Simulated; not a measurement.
**Geometry relaxation of WS$_{3}$ (part 1 of 2)**

- system: WS$_{3}$ (slab, 4 atoms in the cell)
- method: DFT PBE+D3(BJ), scalar-relativistic, plane waves, PAW, PAW set soft_1, spin-polarised

The input holds or restrains some coordinates. Forces given for the steps count only the free coordinates.

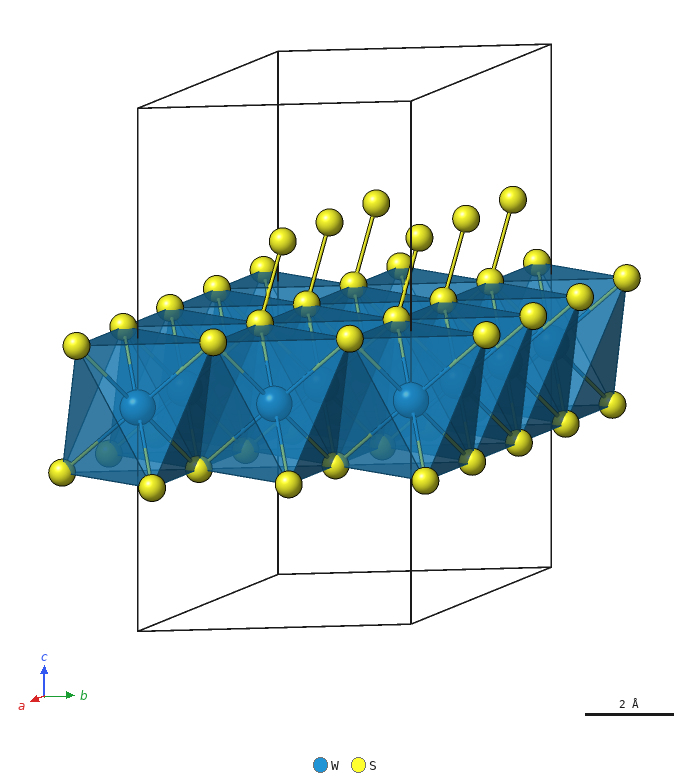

**Figure 1.** The input geometry (polyhedral view of the 3 × 2 repeat of the cell, with the vacuum cut short, seen slightly off an axis; polyhedra are completed across the faces of the cell). An atom can appear more than once, as a periodic image.

Input file:
```yaml
crystal:
  lattice:
    - [3.1686762138, 0.0, 0.0]
    - [-1.5843381069, 2.7441540975, 0.0]
    - [0.0, 0.0, 18.685733889]
  atoms:
    - { symbol: W, position: [0.0, 0.0, 0.2993121371] }
    - { symbol: S, position: [0.3333333333, 0.6666666667, 0.3845572206] }
    - { symbol: S, position: [0.6666666667, 0.3333333333, 0.2140670537] }
    - { symbol: S, position: [0.3333333333, 0.8333333333, 0.4849343546], spin: 2.0 }
basis:
  ecutwfc: 420
kpoints:
  mp_grid: { grid: [9, 9, 1] }
hamiltonian:
  xc: pbe
  pseudopotentials: { kind: paw, paw: { folder: soft_1 } }
  dispersion: d3bj
scf:
  occupations: { method: gaussian, width: 0.1 }
output:
  forces: true
  eigenvalues: true
  populations: true
magnetization:
  spin_polarized: true
relax:
  adjacent_minimum: "off"
  f_tol: 0.025
  max_steps: 16
  constraints: [{ sites: [0, 1, 2] }, { sites: [3], fix: xy }]
efield:
  axis: 3
  dipole_correction: true
  ramp_width: 0.04
```

Hardware: 1 thread of Arm Neoverse N1, 98 GiB of memory available, shared host.

Command:
```bash
dft run input.yaml --threads 1 --pin off --max-ram 3072MiB --backend cpu --events-out ev --progress --plain --runs-dir out
```

Output:
```
Engine: dft, aarch64-unknown-linux-gnu
Pseudopotentials: kind: paw
Pseudopotential: W, paw, valence charge 14, recommended cutoff 420 eV (normal), [file]
Pseudopotential: S, paw, valence charge 6, recommended cutoff 420 eV (normal), [file]
Functional definition: PBE
  parameter kappa = 0.804
  parameter beta = 0.06672455060314922
  exchange = pbe_x(kappa = kappa, mu = beta*pi^2/3)
  correlation = pbe_c(beta = beta)
Crystal: 4 atoms, lattice volume = 162.479 Å³
Basis set: ecut = 420 eV, 3171 PW (Γ), exchange–correlation on 48×48×250 points (8 copies of the dense FFT grid, shifted against one another)
Bands: 21, of which v1, the nominal top of the filled ones, is band 16 counted from 1 (15 counted from 0)
Symmetry: 1 space group operations
k-points: 41 of 81 (time reversal used)
Non-local potential: W, projectors of the file, l = 0: 3, l = 1: 2, l = 2: 2, l = 3: 1
Non-local potential: S, projectors of the file, l = 0: 2, l = 1: 2, l = 2: 1
PAW form: soft (Blöchl's): semilocal exchange-correlation on the pseudo side does not see the compensation charge
PAW one-centre angular grid: W, 590 points (default); XC on 64 Gauss nodes
PAW one-centre angular grid: S, 110 points (default); XC on 64 Gauss nodes
Initial density: superposition of atomic densities (neutral atoms: chi_scale 0, normalization atom)
Starting moments: Σ|m| = 2 μB on 1 of 4 sites
Initial wavefunctions: pseudopotential atomic-orbital guess
Functional: x = pbe(κ = 0.804, μ = 0.2195149727645171), c = pbe(β = 0.06672455060314922)
SCF iter   1: F=—  HF=-13093.091544 eV  |F-HF|=—  |Δ(HF+E_count)|=         —  Δρ=1.94e-2 (↑1.94e-2 ↓1.57e-2)  dr2=3.69e0  dr2_m=2.05e-1  M=0.841 μB ∫|m|=0.970 μB  β_m=0.52  ethr=3.10e-3  p=-0.000 e·Å  D=-4.47e-7 V/Å  ΔV_dip=0.00 eV  dr2_dipole=1.07e0  V_vac-E_F(+/−)=5.56/5.56 eV  ⟨swp⟩=10.8  Hψ=13124  notcnv=0
Mixer restart at iter 1: flushing history
efield: sawtooth ramp at fractional position 0.8295 (placed from the atoms, in the widest stretch of the axis that holds none; the zero of the levels goes with the place), width 0.0400; the density the first Hamiltonian is built on has a dipole p = -0.000 e·Å; the dipole correction subtracts the counter field D = -4.47e-7 V/Å, which shifts the + side's vacuum level by +0.00 eV against the − side's; the planar-averaged density in the ramp window peaks in size at 4.6e-7 e/Å³
preconditioner: auto → LDOS  [metal: Δε(μ)=0.014 eV  Ē_g=9.198 eV  σ=0.100 eV  W_gap=0.08  n_scr=12 (ndim 8)  ℏωp=14.3 eV  f_vac=0.539  D(μ)=2.74/eV (n_scr^D=10)]
spin=Collinear: LDOS preconditioning applied to the charge; magnetization (m = ρ↑ − ρ↓) channel mixes plain (no charge-response kernel on spin).
SCF iter   2: F=—  HF=-13093.144503 eV  |F-HF|=—  |Δ(HF+E_count)|=   5.30e-2  Δρ=1.30e-2 (↑1.30e-2 ↓1.10e-2)  dr2=1.35e0  dr2_m=1.02e-1  M=0.534 μB ∫|m|=0.764 μB  β_m=0.57  ethr=3.10e-3  p=0.003 e·Å  D=2.96e-3 V/Å  ΔV_dip=-0.06 eV  dr2_dipole=4.13e-1  V_vac-E_F(+/−)=5.23/5.28 eV  ⟨swp⟩=2.0  Hψ=2713  notcnv=0  defer=44
density mixer auto → msr1: a metal under ldos (density of states about μ 0.91 of a free-electron gas's, 12 screened modes)
SCF iter   3: F=—  HF=-13093.534854 eV  |F-HF|=—  |Δ(HF+E_count)|=   3.90e-1  Δρ=3.60e-3 (↑3.60e-3 ↓3.06e-3)  dr2=2.45e-2  dr2_m=1.15e-2  M=0.083 μB ∫|m|=0.357 μB  β_m=0.72  ethr=3.10e-3  p=0.017 e·Å  D=1.89e-2 V/Å  ΔV_dip=-0.35 eV  dr2_dipole=2.47e-6  V_vac-E_F(+/−)=4.53/4.88 eV  ⟨swp⟩=2.4  Hψ=2804  notcnv=0  defer=44
SCF iter   4: F=—  HF=-13093.648258 eV  |F-HF|=—  |Δ(HF+E_count)|=         —  Δρ=3.08e-3 (↑2.44e-3 ↓3.08e-3)  dr2=2.54e-2  dr2_m=9.95e-3  M=0.001 μB ∫|m|=0.098 μB  β_m=0.72  ethr=7.66e-5  p=0.010 e·Å  D=1.06e-2 V/Å  ΔV_dip=-0.20 eV  dr2_dipole=4.03e-3  V_vac-E_F(+/−)=4.81/5.01 eV  ⟨swp⟩=3.1  Hψ=4213  notcnv=0  defer=35
SCF iter   5: F=—  HF=-13093.639558 eV  |F-HF|=—  |Δ(HF+E_count)|=   8.70e-3  Δρ=8.95e-4 (↑6.61e-4 ↓8.95e-4)  dr2=4.34e-3  dr2_m=7.17e-4  M=0.001 μB ∫|m|=0.047 μB  β_m=0.73  ethr=7.66e-5  p=0.006 e·Å  D=6.27e-3 V/Å  ΔV_dip=-0.12 eV  dr2_dipole=8.87e-5  V_vac-E_F(+/−)=4.73/4.85 eV  ⟨swp⟩=2.0  Hψ=2568  notcnv=0  defer=36
SCF iter   6: F=—  HF=-13093.639831 eV  |F-HF|=—  |Δ(HF+E_count)|=   2.73e-4  Δρ=4.54e-4 (↑4.54e-4 ↓4.12e-4)  dr2=2.14e-3  dr2_m=1.72e-4  M=0.001 μB ∫|m|=0.026 μB  β_m=0.66  ethr=1.36e-5  p=0.008 e·Å  D=8.86e-3 V/Å  ΔV_dip=-0.17 eV  dr2_dipole=1.46e-4  V_vac-E_F(+/−)=4.78/4.94 eV  ⟨swp⟩=2.1  Hψ=2611  notcnv=0  defer=36
SCF iter   7: F=—  HF=-13093.639801 eV  |F-HF|=—  |Δ(HF+E_count)|=   3.05e-5  Δρ=2.19e-4 (↑2.03e-4 ↓2.19e-4)  dr2=9.27e-5  dr2_m=6.05e-5  M=0.000 μB ∫|m|=0.015 μB  β_m=0.77  ethr=6.68e-6  p=0.009 e·Å  D=9.52e-3 V/Å  ΔV_dip=-0.18 eV  dr2_dipole=1.37e-5  V_vac-E_F(+/−)=4.75/4.93 eV  ⟨swp⟩=2.3  Hψ=2476  notcnv=0  defer=36
SCF iter   8: F=—  HF=-13093.639856 eV  |F-HF|=—  |Δ(HF+E_count)|=   5.48e-5  Δρ=7.74e-5 (↑7.74e-5 ↓6.50e-5)  dr2=7.51e-6  dr2_m=7.04e-6  M=0.000 μB ∫|m|=0.005 μB  β_m=0.78  ethr=2.90e-7  p=0.008 e·Å  D=9.46e-3 V/Å  ΔV_dip=-0.18 eV  dr2_dipole=4.51e-7  V_vac-E_F(+/−)=4.74/4.92 eV  ⟨swp⟩=3.3  Hψ=3787  notcnv=0  defer=36
SCF iter   9: F=—  HF=-13093.639862 eV  |F-HF|=—  |Δ(HF+E_count)|=   6.78e-6  Δρ=1.69e-5 (↑9.86e-6 ↓1.69e-5)  dr2=1.07e-6  dr2_m=1.29e-7  M=-0.000 μB ∫|m|=0.001 μB  β_m=0.72  ethr=2.35e-8  p=0.009 e·Å  D=9.56e-3 V/Å  ΔV_dip=-0.18 eV  dr2_dipole=2.45e-8  V_vac-E_F(+/−)=4.74/4.92 eV  ⟨swp⟩=2.8  Hψ=3797  notcnv=0  defer=36
SCF iter  10: F=—  HF=-13093.639862 eV  |F-HF|=—  |Δ(HF+E_count)|=   4.41e-8  Δρ=6.33e-6 (↑5.58e-6 ↓6.33e-6)  dr2=1.05e-7  dr2_m=4.31e-8  M=-0.000 μB ∫|m|=0.000 μB  β_m=0.74  ethr=3.34e-9  p=0.009 e·Å  D=9.54e-3 V/Å  ΔV_dip=-0.18 eV  dr2_dipole=1.96e-9  V_vac-E_F(+/−)=4.74/4.92 eV  ⟨swp⟩=2.8  Hψ=3338  notcnv=0  defer=36
SCF iter  11: F=-13093.639862 eV  HF=-13093.639862 eV  |F-HF|=1.89e-10  |Δ(HF+E_count)|=   7.76e-8  Δρ=1.66e-6 (↑1.57e-6 ↓1.66e-6)  dr2=1.41e-8  dr2_m=2.39e-9  M=-0.000 μB ∫|m|=0.000 μB  ethr=3.28e-10  p=0.009 e·Å  D=9.51e-3 V/Å  ΔV_dip=-0.18 eV  dr2_dipole=3.59e-9  V_vac-E_F(+/−)=4.74/4.92 eV  ⟨swp⟩=6.8  Hψ=8144  notcnv=0
WARN: the starting moments were not kept: the SCF closed with an absolute magnetisation of 7.5e-5 μB, where they sum to 2 μB in size (1 site). That is at most 0.1 of that sum. Measured as dr2_m measures the in/out step, that magnetisation stands 4.9e-10 eV from none, at or under the dr2_threshold of 1.6e-5 eV: it is no larger than a step whose dr2_m would equal this threshold. The system may hold no moment; this SCF shows only that its start led to no more than that. To try another start: raise the starting moments (crystal.atoms[].spin, magnetization.per_species, magnetization.initial_magnetization, or on a non-collinear deck that types none of these the spinor_matrix: blocks that start its atoms; where the total moment is fixed, keep their sum and leave initial_magnetization as it is; typed ones take the place of any that the run laid by itself, positive ones on a crystal's lanthanoids without a Hubbard term where scf.initial_density.shell_occupations: [] is typed) or, if the notice of its spin-set hold's release reads "site moments contracting" or "site moments show no strong build", lengthen the hold (scf.mixing.spin_hold: { on: { confirm: 4 } }). Each may lead to a state that holds a moment. A second SCF, from the converged charge density, with the starting moments and any scf.initial_density.shell_occupations laid on it anew, would have followed, and was not run: the deck does not ask for one (magnetization.retry_lost_moments is false, the default). To let it run, set magnetization.retry_lost_moments: true and run the deck again, where that key's refused combinations let it; where memory then withholds it, that run's warning says so.
SCF 1 converged in 11 iterations: F = -13093.639862 eV  dr2 = 1.41e-8
  greatest PAW one-centre occupation: 0.999 electrons in one spin orbital (limit 2), on the W atom at site 0 (counted from 0), in its partial waves of l = 0
relax step   1: F+E_penalty+E_count = -13093.63986234 eV  Δ(F+E_penalty+E_count) = +0.000e0 eV  max|allowed force component| = 3.056e-1 eV/Å  Δτ_max = 0.0000 Å  (11 SCF iters, dr2 threshold 1.56e-5 eV, accepted)
Initial density: handed on by an earlier stage of this run
Starting moments: Σ|m| = 2 μB on 1 of 4 sites; this step starts from the density that it was given
Initial wavefunctions: those handed on with the density
iter 1 solved again at ethr=9.45e-6 eV; its pass at ethr=3.10e-3 eV (dr2=3.02e-3 eV) is discarded
SCF iter   1: F=—  HF=-13093.641931 eV  |F-HF|=—  |Δ(HF+E_count)|=         —  Δρ=5.51e-4 (↑4.32e-4 ↓5.51e-4)  dr2=3.08e-3  dr2_m=1.74e-4  M=0.000 μB ∫|m|=0.009 μB  β_m=0.30  ethr=9.45e-6  p=0.009 e·Å  D=9.51e-3 V/Å  ΔV_dip=-0.18 eV  dr2_dipole=8.45e-4  V_vac-E_F(+/−)=4.75/4.92 eV  ⟨swp⟩=2.0  Hψ=6192  notcnv=0  defer=42
efield: sawtooth ramp at fractional position 0.8295 (handed on by an earlier solve), width 0.0400; the density the first Hamiltonian is built on has a dipole p = 0.009 e·Å; the dipole correction subtracts the counter field D = 9.51e-3 V/Å, which shifts the + side's vacuum level by -0.18 eV against the − side's; the planar-averaged density in the ramp window peaks in size at 5.6e-7 e/Å³
preconditioner: auto → none  [insulator: Δε(μ)=0.252 eV  Ē_g=8.908 eV  σ=0.100 eV  W_gap=0.92  n_scr=12 (ndim 8)  ℏωp=14.3 eV  f_vac=0.548  D(μ)=0.27/eV (n_scr^D=2)  ε∞_Penn≈3.6]
SCF iter   2: F=—  HF=-13093.642239 eV  |F-HF|=—  |Δ(HF+E_count)|=   3.08e-4  Δρ=6.90e-4 (↑6.90e-4 ↓6.63e-4)  dr2=3.71e-2  dr2_m=9.69e-5  M=0.000 μB ∫|m|=0.007 μB  β_m=0.30  ethr=9.45e-6  p=-0.003 e·Å  D=-3.50e-3 V/Å  ΔV_dip=0.07 eV  dr2_dipole=1.44e-2  V_vac-E_F(+/−)=4.92/4.86 eV  ⟨swp⟩=2.2  Hψ=2275  notcnv=0  defer=42  κ⁻¹=1.0e0(r=1)
density mixer auto → broyden: gapped, with few screened modes (density of states about μ 0.94 of a free-electron gas's, 12 screened modes)
SCF iter   3: F=—  HF=-13093.641764 eV  |F-HF|=—  |Δ(HF+E_count)|=   4.75e-4  Δρ=3.08e-4 (↑3.08e-4 ↓2.92e-4)  dr2=5.63e-4  dr2_m=8.70e-5  M=0.000 μB ∫|m|=0.007 μB  β_m=0.30  ethr=9.45e-6  p=0.007 e·Å  D=7.32e-3 V/Å  ΔV_dip=-0.14 eV  dr2_dipole=5.64e-5  V_vac-E_F(+/−)=4.80/4.93 eV  ⟨swp⟩=2.0  Hψ=2089  notcnv=0  defer=42  κ⁻¹=6.8e-3(r=2)
SCF iter   4: F=—  HF=-13093.641907 eV  |F-HF|=—  |Δ(HF+E_count)|=   1.43e-4  Δρ=2.47e-4 (↑2.47e-4 ↓2.46e-4)  dr2=2.10e-4  dr2_m=6.35e-5  M=0.000 μB ∫|m|=0.006 μB  β_m=0.30  ethr=1.76e-6  p=0.006 e·Å  D=6.31e-3 V/Å  ΔV_dip=-0.12 eV  dr2_dipole=7.77e-5  V_vac-E_F(+/−)=4.79/4.91 eV  ⟨swp⟩=1.9  Hψ=2281  notcnv=0  defer=42  κ⁻¹=9.3e-4(r=3)
SCF iter   5: F=—  HF=-13093.642122 eV  |F-HF|=—  |Δ(HF+E_count)|=   2.15e-4  Δρ=1.67e-4 (↑1.67e-4 ↓1.63e-4)  dr2=4.47e-5  dr2_m=3.14e-5  M=0.000 μB ∫|m|=0.004 μB  β_m=0.30  ethr=6.57e-7  p=0.007 e·Å  D=7.57e-3 V/Å  ΔV_dip=-0.14 eV  dr2_dipole=6.34e-6  V_vac-E_F(+/−)=4.78/4.92 eV  ⟨swp⟩=2.1  Hψ=2289  notcnv=0  defer=42  κ⁻¹=3.4e-4(r=4)
SCF iter   6: F=—  HF=-13093.642282 eV  |F-HF|=—  |Δ(HF+E_count)|=   1.60e-4  Δρ=8.26e-5 (↑8.26e-5 ↓7.56e-5)  dr2=7.21e-6  dr2_m=7.91e-6  M=-0.000 μB ∫|m|=0.002 μB  β_m=0.30  ethr=1.40e-7  p=0.007 e·Å  D=8.33e-3 V/Å  ΔV_dip=-0.16 eV  dr2_dipole=1.92e-6  V_vac-E_F(+/−)=4.76/4.92 eV  ⟨swp⟩=2.0  Hψ=2713  notcnv=0  defer=42  κ⁻¹=3.2e-5(r=5)
SCF iter   7: F=—  HF=-13093.642318 eV  |F-HF|=—  |Δ(HF+E_count)|=   3.62e-5  Δρ=2.77e-5 (↑2.52e-5 ↓2.77e-5)  dr2=1.40e-6  dr2_m=9.05e-7  M=-0.000 μB ∫|m|=0.001 μB  β_m=0.30  ethr=2.25e-8  p=0.008 e·Å  D=8.87e-3 V/Å  ΔV_dip=-0.17 eV  dr2_dipole=1.39e-7  V_vac-E_F(+/−)=4.75/4.92 eV  ⟨swp⟩=2.9  Hψ=3215  notcnv=0  defer=42  κ⁻¹=3.3e-6(r=6)
iter 8 did not close the SCF: its close was put off for a magnetic moment that had not settled (scf_convergence_deferred on its scf_iter line)
SCF iter   8: F=-13093.642315 eV  HF=-13093.642321 eV  |F-HF|=5.67e-6  |Δ(HF+E_count)|=   2.20e-6  Δρ=1.51e-5 (↑1.51e-5 ↓1.28e-5)  dr2=4.67e-6  dr2_m=1.46e-7  M=-0.000 μB ∫|m|=0.000 μB  β_m=0.40  ethr=4.38e-9  p=0.008 e·Å  D=8.97e-3 V/Å  ΔV_dip=-0.17 eV  dr2_dipole=1.33e-6  V_vac-E_F(+/−)=4.75/4.92 eV  ⟨swp⟩=7.8  Hψ=8707  notcnv=0  κ⁻¹=2.1e-7(r=7)
iter 9 did not close the SCF: its close was put off for a magnetic moment that had not settled (scf_convergence_deferred on its scf_iter line)
SCF iter   9: F=-13093.642320 eV  HF=-13093.642321 eV  |F-HF|=6.01e-7  |Δ(HF+E_count)|=   2.14e-8  Δρ=5.10e-6 (↑5.10e-6 ↓4.68e-6)  dr2=4.75e-7  dr2_m=1.61e-8  M=-0.000 μB ∫|m|=0.000 μB  β_m=0.36  ethr=4.38e-9  p=0.008 e·Å  D=8.93e-3 V/Å  ΔV_dip=-0.17 eV  dr2_dipole=1.72e-7  V_vac-E_F(+/−)=4.75/4.92 eV  ⟨swp⟩=3.0  Hψ=5858  notcnv=0  κ⁻¹=1.1e-7(r=8)
SCF iter  10: F=-13093.642321 eV  HF=-13093.642321 eV  |F-HF|=3.37e-9  |Δ(HF+E_count)|=   1.92e-8  Δρ=1.58e-6 (↑1.37e-6 ↓1.58e-6)  dr2=7.58e-9  dr2_m=1.60e-9  M=-0.000 μB ∫|m|=0.000 μB  ethr=1.48e-9  p=0.008 e·Å  D=8.91e-3 V/Å  ΔV_dip=-0.17 eV  dr2_dipole=1.04e-10  V_vac-E_F(+/−)=4.75/4.92 eV  ⟨swp⟩=2.5  Hψ=4838  notcnv=0
the starting moments were not kept: the SCF closed with an absolute magnetisation of 5.0e-5 μB, where they sum to 2 μB in size (1 site). That is at most 0.1 of that sum. Measured as dr2_m measures the in/out step, that magnetisation stands 3.3e-10 eV from none, at or under the dr2_threshold of 5.8e-6 eV: it is no larger than a step whose dr2_m would equal this threshold.
SCF 2 converged in 10 iterations: F = -13093.642321 eV  dr2 = 7.58e-9
relax step   2: F+E_penalty+E_count = -13093.64232062 eV  Δ(F+E_penalty+E_count) = -2.458e-3 eV  max|allowed force component| = 7.350e-2 eV/Å  Δτ_max = 0.0131 Å  (10 SCF iters, dr2 threshold 5.84e-6 eV, accepted)
```
